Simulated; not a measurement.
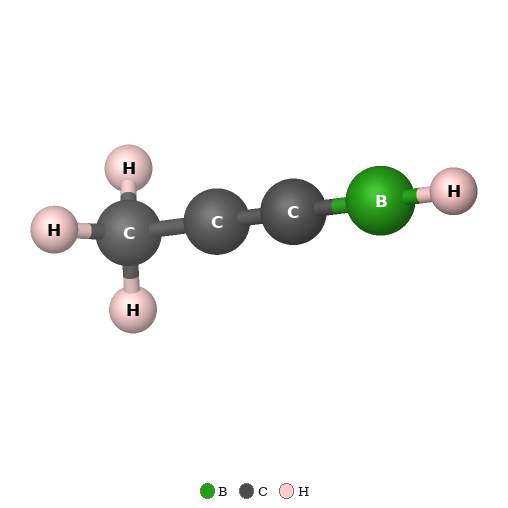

Source: calculation with the program.

A ball-and-stick model of a molecule.

Charge +1, singlet.

Describe the molecule.

Formula C3H4B(+). Coordination: 1 B linear; 2 C linear; 1 C tetrahedral.

The PBE0-D4/def2-TZVP run behind this (8 atoms in its input) needed 14 s of wall time on 2 threads of Arm Neoverse V1. The host was shared, and the program was a development build.
